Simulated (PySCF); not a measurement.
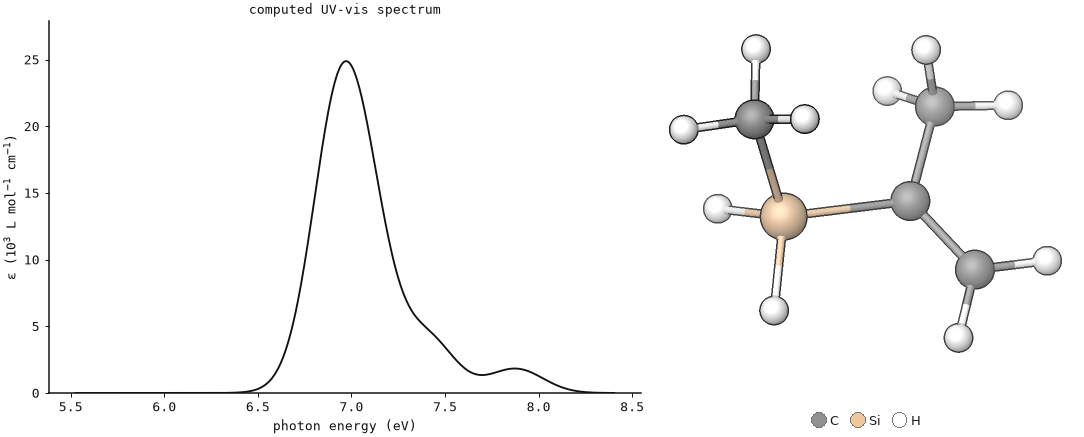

Computed absorption of C₄H₁₀Si, SMILES C=C(C)[SiH2]C. Vertical TDDFT excitations, PBE0/def2-SVPD in PySCF 2.14.0, at a GFN2-xTB geometry (no frequency check), gas phase. The lowest 6 singlet states are shown; each is broadened by a Gaussian of 1/e half-width 0.20 eV.

**Where is the lowest singlet, and is it bright?**

S1 lies at 6.73 eV (184 nm) with f = 0.004, mainly HOMO−1 → LUMO (95 %); it is dark or nearly so.

**Where is the maximum of the broadened curve, and how high is it?**

At about 7.0 eV (178 nm), with ε near 25000 L mol⁻¹ cm⁻¹.

**List the transitions behind the spectrum.**

| state | E (eV) | λ (nm) | f | main character |
| --- | --- | --- | --- | --- |
| S1 | 6.73 | 184 | 0.004 | HOMO−1 → LUMO (95 %) |
| S2 | 6.92 | 179 | 0.224 | HOMO → LUMO (64 %) |
| S3 | 7.08 | 175 | 0.131 | HOMO → LUMO+1 (50 %) |
| S4 | 7.41 | 167 | 0.049 | HOMO → LUMO+2 (75 %) |
| S5 | 7.84 | 158 | 0.009 | HOMO → LUMO+3 (67 %) |
| S6 | 7.90 | 157 | 0.014 | HOMO−2 → LUMO (73 %) |

Caveats: states above the negative HOMO energy depend on the basis; the tight-binding geometry is rougher than a DFT one and adds to the error; one conformer of a flexible molecule; core orbitals are frozen in the response.

Timing: the TDDFT PBE0/def2-SVPD run behind this (15 atoms in its input) needed 19 s on one thread of Arm Neoverse V2, with a peak memory of 0.74 GiB. The host was shared with other jobs.
